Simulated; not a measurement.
# SiGe: zone-centre modes as displacements

A single layer of SiGe with a hexagonal cell, 0.6 Å from its lowest to its highest nuclei, with a = 3.941 Å in the plane. Drawn are two of the zone-centre modes. The arrows give direction and relative size of each atom's displacement. Modes computed with PBE by linear response (a plane-wave cutoff of 420 eV and 12 × 12 × 1 k-points).

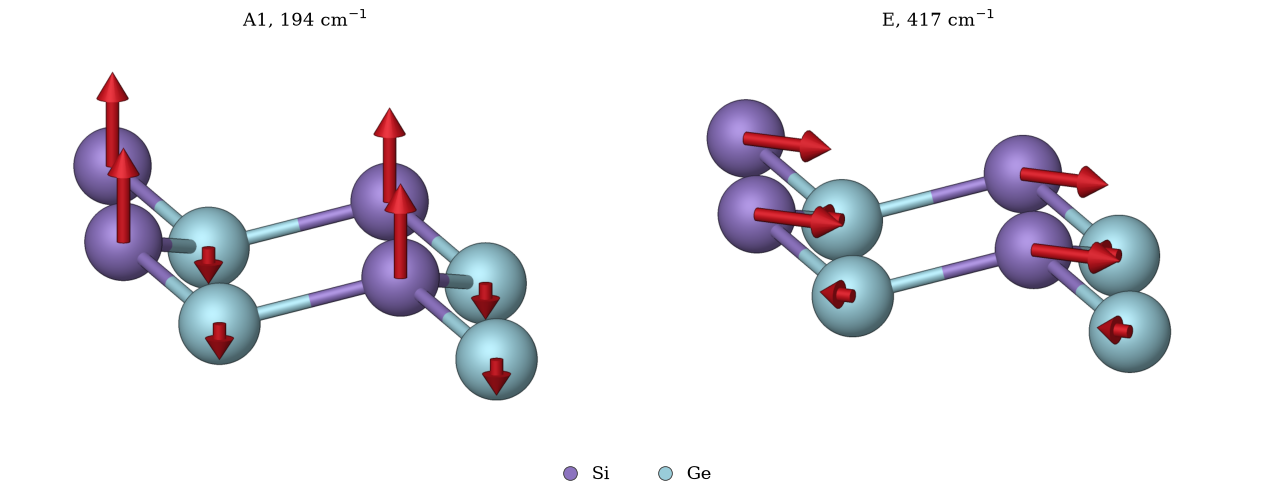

- The A1 mode at 194 cm⁻¹: the Si and Ge atoms move against each other, Si 2.6 times as far as Ge, the inverse of their mass ratio.
- The E mode at 417 cm⁻¹ is twofold, so the motion can also point elsewhere; in it the Si and Ge atoms move against each other, Si 2.6 times as far as Ge, the inverse of their mass ratio.

Run time: 16 s on 4 threads of Intel Xeon 6975P-C (Granite Rapids), shared host (DFPT phonons, PBE, SiGe, 2 atoms, k-mesh 12×12×1, cutoff 420 eV).
